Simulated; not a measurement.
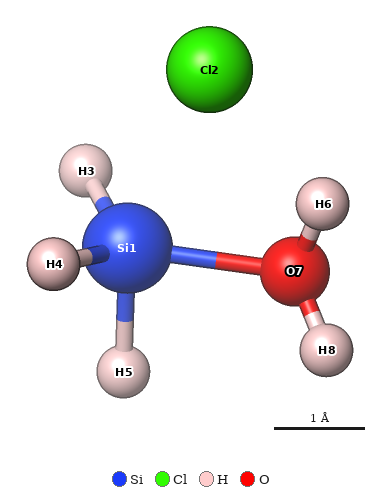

*The structure as given in the input (ball-and-stick view, seen at a tilt; atoms are numbered from 1 in the order of the input).*

Bond lengths as drawn: H–O 0.97 to 1.00 Å, H–Si 1.47 to 1.50 Å and O–Si 1.89 Å.

**SiH5ClO: molecular dynamics (part 1 of 5)**

SiH5ClO, computed with RKS B3LYP/def2-TZVP.

It belongs to a series of runs on one base structure; here: dynamics from the highest image of the converged band. Figures and captions count atoms from 1; the log counts them from 0 in places.

The program's output:
```
Engine: dft, aarch64-unknown-linux-gnu
Functional definition: B3LYP
  parameter a0 = 0.2
  parameter ax = 0.72
  parameter ac = 0.81
  exchange = (1 - a0 - ax)*slater_x + ax*b88_x + a0*exact_x
  correlation = (1 - ac)*vwn_rpa_c + ac*lyp_c
895 factors; their error is unknown
mean field evaluation 1: about -22528.1692 eV, gradient 4.7e1 eV
mean field evaluation 2: about -22524.1111 eV, gradient 6.9e1 eV
mean field evaluation 4: about -22531.7103 eV, gradient 2.8e0 eV
mean field evaluation 8: about -22531.7275 eV, gradient 2.3e-2 eV
mean field evaluation 16: about -22531.7829 eV, gradient 6.7e-5 eV
mean field -22531.78286964 eV, -828.0277478684 hartree, gradient 6.7e-5 eV, S^2 0.000000; 0 other end points of the search recorded, 0 dependent functions left out
the calculation of the forces begins
reference -22531.78311361 eV, -828.0277568341 hartree; 22, 22 occupied and 113, 113 virtual orbitals, 895 factors
md step     0: t =     0.00 fs  T =   100.0 K  F+E_penalty+E_count = -22531.78286964 eV  E_kin = 0.077556 eV  conserved = -22531.70531364 eV  (26 SCF iters)
these checks for a lower state are left out or cut short: starts, cluster_reference, orbital_swaps, neighbouring_geometries, increment
895 factors; their error is unknown
mean field -22531.77798549 eV, -828.0275683792 hartree, gradient 1.3e-5 eV, S^2 0.000000; 0 other end points of the search recorded, 0 dependent functions left out
the calculation of the forces begins
reference -22531.77822977 eV, -828.0275773562 hartree; 22, 22 occupied and 113, 113 virtual orbitals, 895 factors
md step     1: t =     0.50 fs  T =    93.9 K  F+E_penalty+E_count = -22531.77798549 eV  E_kin = 0.072814 eV  conserved = -22531.70517130 eV  (31 SCF iters)
[... from here on the SCF iterations and repeated set-up lines of each step are left out, up to the last step ...]
md step     2: t =     1.00 fs  T =    78.3 K  F+E_penalty+E_count = -22531.76552946 eV  E_kin = 0.060689 eV  conserved = -22531.70484044 eV  (32 SCF iters)
md step     3: t =     1.50 fs  T =    59.5 K  F+E_penalty+E_count = -22531.75064038 eV  E_kin = 0.046180 eV  conserved = -22531.70446048 eV  (32 SCF iters)
md step     4: t =     2.00 fs  T =    45.2 K  F+E_penalty+E_count = -22531.73925044 eV  E_kin = 0.035068 eV  conserved = -22531.70418267 eV  (32 SCF iters)
md step     5: t =     2.50 fs  T =    40.7 K  F+E_penalty+E_count = -22531.73569515 eV  E_kin = 0.031575 eV  conserved = -22531.70412006 eV  (32 SCF iters)
md step     6: t =     3.00 fs  T =    47.3 K  F+E_penalty+E_count = -22531.74094674 eV  E_kin = 0.036646 eV  conserved = -22531.70430089 eV  (31 SCF iters)
md step     7: t =     3.50 fs  T =    61.3 K  F+E_penalty+E_count = -22531.75218604 eV  E_kin = 0.047534 eV  conserved = -22531.70465157 eV  (31 SCF iters)
md step     8: t =     4.00 fs  T =    76.0 K  F+E_penalty+E_count = -22531.76395865 eV  E_kin = 0.058934 eV  conserved = -22531.70502449 eV  (32 SCF iters)
md step     9: t =     4.50 fs  T =    84.1 K  F+E_penalty+E_count = -22531.77048663 eV  E_kin = 0.065231 eV  conserved = -22531.70525547 eV  (31 SCF iters)
md step    10: t =     5.00 fs  T =    81.2 K  F+E_penalty+E_count = -22531.76823381 eV  E_kin = 0.063005 eV  conserved = -22531.70522876 eV  (32 SCF iters)
md step    11: t =     5.50 fs  T =    68.0 K  F+E_penalty+E_count = -22531.75767766 eV  E_kin = 0.052739 eV  conserved = -22531.70493887 eV  (32 SCF iters)
md step    12: t =     6.00 fs  T =    50.0 K  F+E_penalty+E_count = -22531.74333221 eV  E_kin = 0.038811 eV  conserved = -22531.70452159 eV  (31 SCF iters)
md step    13: t =     6.50 fs  T =    35.3 K  F+E_penalty+E_count = -22531.73161468 eV  E_kin = 0.027412 eV  conserved = -22531.70420265 eV  (32 SCF iters)
md step    14: t =     7.00 fs  T =    30.0 K  F+E_penalty+E_count = -22531.72741296 eV  E_kin = 0.023257 eV  conserved = -22531.70415561 eV  (32 SCF iters)
md step    15: t =     7.50 fs  T =    34.9 K  F+E_penalty+E_count = -22531.73147740 eV  E_kin = 0.027102 eV  conserved = -22531.70437540 eV  (32 SCF iters)
md step    16: t =     8.00 fs  T =    46.1 K  F+E_penalty+E_count = -22531.74046161 eV  E_kin = 0.035765 eV  conserved = -22531.70469660 eV  (28 SCF iters)
md step    17: t =     8.50 fs  T =    57.3 K  F+E_penalty+E_count = -22531.74936349 eV  E_kin = 0.044430 eV  conserved = -22531.70493365 eV  (32 SCF iters)
md step    18: t =     9.00 fs  T =    63.6 K  F+E_penalty+E_count = -22531.75435136 eV  E_kin = 0.049352 eV  conserved = -22531.70499888 eV  (32 SCF iters)
md step    19: t =     9.50 fs  T =    63.6 K  F+E_penalty+E_count = -22531.75420372 eV  E_kin = 0.049290 eV  conserved = -22531.70491388 eV  (32 SCF iters)
md step    20: t =    10.00 fs  T =    58.5 K  F+E_penalty+E_count = -22531.75008975 eV  E_kin = 0.045337 eV  conserved = -22531.70475311 eV  (32 SCF iters)
md step    21: t =    10.50 fs  T =    51.4 K  F+E_penalty+E_count = -22531.74446663 eV  E_kin = 0.039877 eV  conserved = -22531.70458937 eV  (31 SCF iters)
md step    22: t =    11.00 fs  T =    45.7 K  F+E_penalty+E_count = -22531.73991816 eV  E_kin = 0.035445 eV  conserved = -22531.70447288 eV  (31 SCF iters)
md step    23: t =    11.50 fs  T =    43.7 K  F+E_penalty+E_count = -22531.73830519 eV  E_kin = 0.033871 eV  conserved = -22531.70443467 eV  (32 SCF iters)
md step    24: t =    12.00 fs  T =    46.1 K  F+E_penalty+E_count = -22531.74023488 eV  E_kin = 0.035743 eV  conserved = -22531.70449163 eV  (31 SCF iters)
md step    25: t =    12.50 fs  T =    51.8 K  F+E_penalty+E_count = -22531.74480591 eV  E_kin = 0.040168 eV  conserved = -22531.70463790 eV  (32 SCF iters)
md step    26: t =    13.00 fs  T =    57.9 K  F+E_penalty+E_count = -22531.74976351 eV  E_kin = 0.044939 eV  conserved = -22531.70482482 eV  (31 SCF iters)
md step    27: t =    13.50 fs  T =    61.1 K  F+E_penalty+E_count = -22531.75232440 eV  E_kin = 0.047369 eV  conserved = -22531.70495547 eV  (32 SCF iters)
md step    28: t =    14.00 fs  T =    59.0 K  F+E_penalty+E_count = -22531.75067865 eV  E_kin = 0.045752 eV  conserved = -22531.70492677 eV  (32 SCF iters)
md step    29: t =    14.50 fs  T =    52.6 K  F+E_penalty+E_count = -22531.74548144 eV  E_kin = 0.040765 eV  conserved = -22531.70471673 eV  (32 SCF iters)
md step    30: t =    15.00 fs  T =    45.9 K  F+E_penalty+E_count = -22531.74005658 eV  E_kin = 0.035611 eV  conserved = -22531.70444560 eV  (32 SCF iters)
md step    31: t =    15.50 fs  T =    44.1 K  F+E_penalty+E_count = -22531.73851262 eV  E_kin = 0.034197 eV  conserved = -22531.70431533 eV  (32 SCF iters)
md step    32: t =    16.00 fs  T =    49.4 K  F+E_penalty+E_count = -22531.74274580 eV  E_kin = 0.038305 eV  conserved = -22531.70444119 eV  (31 SCF iters)
md step    33: t =    16.50 fs  T =    59.3 K  F+E_penalty+E_count = -22531.75076668 eV  E_kin = 0.046025 eV  conserved = -22531.70474165 eV  (32 SCF iters)
md step    34: t =    17.00 fs  T =    68.2 K  F+E_penalty+E_count = -22531.75790616 eV  E_kin = 0.052894 eV  conserved = -22531.70501209 eV  (27 SCF iters)
md step    35: t =    17.50 fs  T =    70.6 K  F+E_penalty+E_count = -22531.75986385 eV  E_kin = 0.054771 eV  conserved = -22531.70509295 eV  (31 SCF iters)
md step    36: t =    18.00 fs  T =    64.7 K  F+E_penalty+E_count = -22531.75517376 eV  E_kin = 0.050213 eV  conserved = -22531.70496108 eV  (31 SCF iters)
md step    37: t =    18.50 fs  T =    52.8 K  F+E_penalty+E_count = -22531.74566816 eV  E_kin = 0.040967 eV  conserved = -22531.70470138 eV  (31 SCF iters)
md step    38: t =    19.00 fs  T =    39.7 K  F+E_penalty+E_count = -22531.73525643 eV  E_kin = 0.030825 eV  conserved = -22531.70443110 eV  (32 SCF iters)
md step    39: t =    19.50 fs  T =    30.8 K  F+E_penalty+E_count = -22531.72811468 eV  E_kin = 0.023869 eV  conserved = -22531.70424572 eV  (33 SCF iters)
md step    40: t =    20.00 fs  T =    29.6 K  F+E_penalty+E_count = -22531.72714656 eV  E_kin = 0.022946 eV  conserved = -22531.70420012 eV  (33 SCF iters)
md step    41: t =    20.50 fs  T =    37.1 K  F+E_penalty+E_count = -22531.73306903 eV  E_kin = 0.028761 eV  conserved = -22531.70430838 eV  (32 SCF iters)
md step    42: t =    21.00 fs  T =    51.1 K  F+E_penalty+E_count = -22531.74417350 eV  E_kin = 0.039628 eV  conserved = -22531.70454521 eV  (32 SCF iters)
md step    43: t =    21.50 fs  T =    66.9 K  F+E_penalty+E_count = -22531.75675440 eV  E_kin = 0.051911 eV  conserved = -22531.70484345 eV  (32 SCF iters)
md step    44: t =    22.00 fs  T =    78.8 K  F+E_penalty+E_count = -22531.76622110 eV  E_kin = 0.061125 eV  conserved = -22531.70509610 eV  (32 SCF iters)
md step    45: t =    22.50 fs  T =    82.0 K  F+E_penalty+E_count = -22531.76881018 eV  E_kin = 0.063629 eV  conserved = -22531.70518093 eV  (31 SCF iters)
md step    46: t =    23.00 fs  T =    75.3 K  F+E_penalty+E_count = -22531.76345130 eV  E_kin = 0.058428 eV  conserved = -22531.70502349 eV  (33 SCF iters)
md step    47: t =    23.50 fs  T =    62.1 K  F+E_penalty+E_count = -22531.75280701 eV  E_kin = 0.048133 eV  conserved = -22531.70467437 eV  (31 SCF iters)
md step    48: t =    24.00 fs  T =    49.1 K  F+E_penalty+E_count = -22531.74238058 eV  E_kin = 0.038057 eV  conserved = -22531.70432406 eV  (31 SCF iters)
md step    49: t =    24.50 fs  T =    43.1 K  F+E_penalty+E_count = -22531.73758604 eV  E_kin = 0.033396 eV  conserved = -22531.70418989 eV  (32 SCF iters)
md step    50: t =    25.00 fs  T =    46.6 K  F+E_penalty+E_count = -22531.74050856 eV  E_kin = 0.036165 eV  conserved = -22531.70434331 eV  (32 SCF iters)
md step    51: t =    25.50 fs  T =    57.0 K  F+E_penalty+E_count = -22531.74883892 eV  E_kin = 0.044184 eV  conserved = -22531.70465531 eV  (28 SCF iters)
md step    52: t =    26.00 fs  T =    68.1 K  F+E_penalty+E_count = -22531.75776167 eV  E_kin = 0.052843 eV  conserved = -22531.70491886 eV  (32 SCF iters)
md step    53: t =    26.50 fs  T =    74.9 K  F+E_penalty+E_count = -22531.76306398 eV  E_kin = 0.058058 eV  conserved = -22531.70500616 eV  (33 SCF iters)
md step    54: t =    27.00 fs  T =    75.1 K  F+E_penalty+E_count = -22531.76316193 eV  E_kin = 0.058244 eV  conserved = -22531.70491809 eV  (33 SCF iters)
md step    55: t =    27.50 fs  T =    70.2 K  F+E_penalty+E_count = -22531.75921199 eV  E_kin = 0.054478 eV  conserved = -22531.70473388 eV  (32 SCF iters)
md step    56: t =    28.00 fs  T =    63.7 K  F+E_penalty+E_count = -22531.75395865 eV  E_kin = 0.049414 eV  conserved = -22531.70454452 eV  (32 SCF iters)
md step    57: t =    28.50 fs  T =    59.2 K  F+E_penalty+E_count = -22531.75030811 eV  E_kin = 0.045890 eV  conserved = -22531.70441816 eV  (32 SCF iters)
md step    58: t =    29.00 fs  T =    59.1 K  F+E_penalty+E_count = -22531.75021242 eV  E_kin = 0.045819 eV  conserved = -22531.70439293 eV  (32 SCF iters)
md step    59: t =    29.50 fs  T =    63.9 K  F+E_penalty+E_count = -22531.75403241 eV  E_kin = 0.049554 eV  conserved = -22531.70447793 eV  (31 SCF iters)
md step    60: t =    30.00 fs  T =    71.9 K  F+E_penalty+E_count = -22531.76039599 eV  E_kin = 0.055745 eV  conserved = -22531.70465063 eV  (31 SCF iters)
md step    61: t =    30.50 fs  T =    79.6 K  F+E_penalty+E_count = -22531.76659404 eV  E_kin = 0.061743 eV  conserved = -22531.70485113 eV  (32 SCF iters)
md step    62: t =    31.00 fs  T =    83.3 K  F+E_penalty+E_count = -22531.76957062 eV  E_kin = 0.064585 eV  conserved = -22531.70498604 eV  (32 SCF iters)
md step    63: t =    31.50 fs  T =    80.5 K  F+E_penalty+E_count = -22531.76739462 eV  E_kin = 0.062435 eV  conserved = -22531.70495986 eV  (32 SCF iters)
md step    64: t =    32.00 fs  T =    72.1 K  F+E_penalty+E_count = -22531.76068081 eV  E_kin = 0.055941 eV  conserved = -22531.70474009 eV  (32 SCF iters)
md step    65: t =    32.50 fs  T =    62.6 K  F+E_penalty+E_count = -22531.75297427 eV  E_kin = 0.048555 eV  conserved = -22531.70441890 eV  (33 SCF iters)
md step    66: t =    33.00 fs  T =    58.1 K  F+E_penalty+E_count = -22531.74925119 eV  E_kin = 0.045057 eV  conserved = -22531.70419402 eV  (32 SCF iters)
md step    67: t =    33.50 fs  T =    62.8 K  F+E_penalty+E_count = -22531.75292480 eV  E_kin = 0.048690 eV  conserved = -22531.70423449 eV  (32 SCF iters)
md step    68: t =    34.00 fs  T =    75.8 K  F+E_penalty+E_count = -22531.76335614 eV  E_kin = 0.058822 eV  conserved = -22531.70453446 eV  (32 SCF iters)
md step    69: t =    34.50 fs  T =    91.6 K  F+E_penalty+E_count = -22531.77595306 eV  E_kin = 0.071041 eV  conserved = -22531.70491240 eV  (28 SCF iters)
md step    70: t =    35.00 fs  T =   102.8 K  F+E_penalty+E_count = -22531.78486706 eV  E_kin = 0.079710 eV  conserved = -22531.70515699 eV  (31 SCF iters)
md step    71: t =    35.50 fs  T =   104.5 K  F+E_penalty+E_count = -22531.78619874 eV  E_kin = 0.081033 eV  conserved = -22531.70516541 eV  (32 SCF iters)
md step    72: t =    36.00 fs  T =    96.3 K  F+E_penalty+E_count = -22531.77965323 eV  E_kin = 0.074685 eV  conserved = -22531.70496787 eV  (32 SCF iters)
md step    73: t =    36.50 fs  T =    81.9 K  F+E_penalty+E_count = -22531.76817667 eV  E_kin = 0.063506 eV  conserved = -22531.70467020 eV  (31 SCF iters)
md step    74: t =    37.00 fs  T =    67.0 K  F+E_penalty+E_count = -22531.75636076 eV  E_kin = 0.051972 eV  conserved = -22531.70438925 eV  (31 SCF iters)
md step    75: t =    37.50 fs  T =    57.2 K  F+E_penalty+E_count = -22531.74859771 eV  E_kin = 0.044381 eV  conserved = -22531.70421675 eV  (32 SCF iters)
md step    76: t =    38.00 fs  T =    55.9 K  F+E_penalty+E_count = -22531.74759719 eV  E_kin = 0.043392 eV  conserved = -22531.70420482 eV  (32 SCF iters)
md step    77: t =    38.50 fs  T =    63.4 K  F+E_penalty+E_count = -22531.75354228 eV  E_kin = 0.049184 eV  conserved = -22531.70435873 eV  (32 SCF iters)
md step    78: t =    39.00 fs  T =    76.6 K  F+E_penalty+E_count = -22531.76402025 eV  E_kin = 0.059389 eV  conserved = -22531.70463096 eV  (32 SCF iters)
md step    79: t =    39.50 fs  T =    90.1 K  F+E_penalty+E_count = -22531.77481007 eV  E_kin = 0.069888 eV  conserved = -22531.70492219 eV  (32 SCF iters)
md step    80: t =    40.00 fs  T =    98.5 K  F+E_penalty+E_count = -22531.78147679 eV  E_kin = 0.076375 eV  conserved = -22531.70510160 eV  (31 SCF iters)
md step    81: t =    40.50 fs  T =    98.4 K  F+E_penalty+E_count = -22531.78140313 eV  E_kin = 0.076343 eV  conserved = -22531.70506019 eV  (31 SCF iters)
md step    82: t =    41.00 fs  T =    91.0 K  F+E_penalty+E_count = -22531.77539695 eV  E_kin = 0.070607 eV  conserved = -22531.70479042 eV  (32 SCF iters)
md step    83: t =    41.50 fs  T =    81.6 K  F+E_penalty+E_count = -22531.76769402 eV  E_kin = 0.063260 eV  conserved = -22531.70443442 eV  (31 SCF iters)
md step    84: t =    42.00 fs  T =    76.7 K  F+E_penalty+E_count = -22531.76373220 eV  E_kin = 0.059512 eV  conserved = -22531.70422023 eV  (32 SCF iters)
md step    85: t =    42.50 fs  T =    80.5 K  F+E_penalty+E_count = -22531.76673468 eV  E_kin = 0.062443 eV  conserved = -22531.70429203 eV  (31 SCF iters)
md step    86: t =    43.00 fs  T =    91.5 K  F+E_penalty+E_count = -22531.77558549 eV  E_kin = 0.070998 eV  conserved = -22531.70458743 eV  (33 SCF iters)
md step    87: t =    43.50 fs  T =   104.2 K  F+E_penalty+E_count = -22531.78574088 eV  E_kin = 0.080843 eV  conserved = -22531.70489773 eV  (28 SCF iters)
md step    88: t =    44.00 fs  T =   112.5 K  F+E_penalty+E_count = -22531.79232769 eV  E_kin = 0.087287 eV  conserved = -22531.70504028 eV  (31 SCF iters)
md step    89: t =    44.50 fs  T =   113.4 K  F+E_penalty+E_count = -22531.79294835 eV  E_kin = 0.087982 eV  conserved = -22531.70496652 eV  (32 SCF iters)
md step    90: t =    45.00 fs  T =   108.0 K  F+E_penalty+E_count = -22531.78853214 eV  E_kin = 0.083786 eV  conserved = -22531.70474638 eV  (32 SCF iters)
md step    91: t =    45.50 fs  T =   100.4 K  F+E_penalty+E_count = -22531.78236069 eV  E_kin = 0.077868 eV  conserved = -22531.70449279 eV  (32 SCF iters)
md step    92: t =    46.00 fs  T =    95.5 K  F+E_penalty+E_count = -22531.77833900 eV  E_kin = 0.074036 eV  conserved = -22531.70430340 eV  (31 SCF iters)
md step    93: t =    46.50 fs  T =    97.0 K  F+E_penalty+E_count = -22531.77943144 eV  E_kin = 0.075194 eV  conserved = -22531.70423756 eV  (31 SCF iters)
md step    94: t =    47.00 fs  T =   106.2 K  F+E_penalty+E_count = -22531.78667529 eV  E_kin = 0.082360 eV  conserved = -22531.70431519 eV  (32 SCF iters)
md step    95: t =    47.50 fs  T =   121.6 K  F+E_penalty+E_count = -22531.79884189 eV  E_kin = 0.094323 eV  conserved = -22531.70451875 eV  (32 SCF iters)
md step    96: t =    48.00 fs  T =   139.2 K  F+E_penalty+E_count = -22531.81273307 eV  E_kin = 0.107942 eV  conserved = -22531.70479124 eV  (32 SCF iters)
md step    97: t =    48.50 fs  T =   153.6 K  F+E_penalty+E_count = -22531.82412918 eV  E_kin = 0.119093 eV  conserved = -22531.70503588 eV  (31 SCF iters)
md step    98: t =    49.00 fs  T =   160.2 K  F+E_penalty+E_count = -22531.82934623 eV  E_kin = 0.124211 eV  conserved = -22531.70513500 eV  (31 SCF iters)
md step    99: t =    49.50 fs  T =   157.4 K  F+E_penalty+E_count = -22531.82704773 eV  E_kin = 0.122042 eV  conserved = -22531.70500534 eV  (33 SCF iters)
md step   100: t =    50.00 fs  T =   148.0 K  F+E_penalty+E_count = -22531.81943071 eV  E_kin = 0.114754 eV  conserved = -22531.70467694 eV  (31 SCF iters)
md step   101: t =    50.50 fs  T =   138.4 K  F+E_penalty+E_count = -22531.81164413 eV  E_kin = 0.107320 eV  conserved = -22531.70432462 eV  (32 SCF iters)
md step   102: t =    51.00 fs  T =   135.3 K  F+E_penalty+E_count = -22531.80908629 eV  E_kin = 0.104912 eV  conserved = -22531.70417446 eV  (32 SCF iters)
md step   103: t =    51.50 fs  T =   141.5 K  F+E_penalty+E_count = -22531.81404320 eV  E_kin = 0.109719 eV  conserved = -22531.70432411 eV  (31 SCF iters)
md step   104: t =    52.00 fs  T =   154.2 K  F+E_penalty+E_count = -22531.82425451 eV  E_kin = 0.119598 eV  conserved = -22531.70465677 eV  (32 SCF iters)
md step   105: t =    52.50 fs  T =   167.2 K  F+E_penalty+E_count = -22531.83462728 eV  E_kin = 0.129681 eV  conserved = -22531.70494661 eV  (28 SCF iters)
md step   106: t =    53.00 fs  T =   174.8 K  F+E_penalty+E_count = -22531.84060552 eV  E_kin = 0.135570 eV  conserved = -22531.70503530 eV  (32 SCF iters)
md step   107: t =    53.50 fs  T =   175.0 K  F+E_penalty+E_count = -22531.84063303 eV  E_kin = 0.135723 eV  conserved = -22531.70491046 eV  (32 SCF iters)
md step   108: t =    54.00 fs  T =   169.9 K  F+E_penalty+E_count = -22531.83646492 eV  E_kin = 0.131802 eV  conserved = -22531.70466300 eV  (31 SCF iters)
md step   109: t =    54.50 fs  T =   164.3 K  F+E_penalty+E_count = -22531.83184681 eV  E_kin = 0.127438 eV  conserved = -22531.70440919 eV  (31 SCF iters)
md step   110: t =    55.00 fs  T =   163.1 K  F+E_penalty+E_count = -22531.83071245 eV  E_kin = 0.126473 eV  conserved = -22531.70423940 eV  (31 SCF iters)
md step   111: t =    55.50 fs  T =   169.6 K  F+E_penalty+E_count = -22531.83571973 eV  E_kin = 0.131517 eV  conserved = -22531.70420307 eV  (31 SCF iters)
md step   112: t =    56.00 fs  T =   184.5 K  F+E_penalty+E_count = -22531.84742341 eV  E_kin = 0.143113 eV  conserved = -22531.70430993 eV  (31 SCF iters)
md step   113: t =    56.50 fs  T =   205.8 K  F+E_penalty+E_count = -22531.86411148 eV  E_kin = 0.159581 eV  conserved = -22531.70453094 eV  (31 SCF iters)
md step   114: t =    57.00 fs  T =   228.9 K  F+E_penalty+E_count = -22531.88230243 eV  E_kin = 0.177508 eV  conserved = -22531.70479423 eV  (31 SCF iters)
md step   115: t =    57.50 fs  T =   248.8 K  F+E_penalty+E_count = -22531.89793125 eV  E_kin = 0.192942 eV  conserved = -22531.70498924 eV  (31 SCF iters)
md step   116: t =    58.00 fs  T =   261.9 K  F+E_penalty+E_count = -22531.90811141 eV  E_kin = 0.203114 eV  conserved = -22531.70499710 eV  (32 SCF iters)
md step   117: t =    58.50 fs  T =   268.4 K  F+E_penalty+E_count = -22531.91293022 eV  E_kin = 0.208167 eV  conserved = -22531.70476326 eV  (30 SCF iters)
md step   118: t =    59.00 fs  T =   273.1 K  F+E_penalty+E_count = -22531.91616626 eV  E_kin = 0.211790 eV  conserved = -22531.70437586 eV  (31 SCF iters)
md step   119: t =    59.50 fs  T =   283.4 K  F+E_penalty+E_count = -22531.92383166 eV  E_kin = 0.219772 eV  conserved = -22531.70405934 eV  (31 SCF iters)
md step   120: t =    60.00 fs  T =   305.2 K  F+E_penalty+E_count = -22531.94076351 eV  E_kin = 0.236737 eV  conserved = -22531.70402696 eV  (32 SCF iters)
```

Timing: the B3LYP/def2-TZVP dynamics run behind this (8 atoms in its input) needed 6.9 min of wall time on 4 threads of Arm Neoverse N1, with a peak memory of 0.32 GiB. Launch command: `dft run input.yaml --threads 4 --pin off --max-ram 5120MiB --backend cpu --events-out ev --progress --plain --runs-dir out`. The host was shared, and the program was a development build.
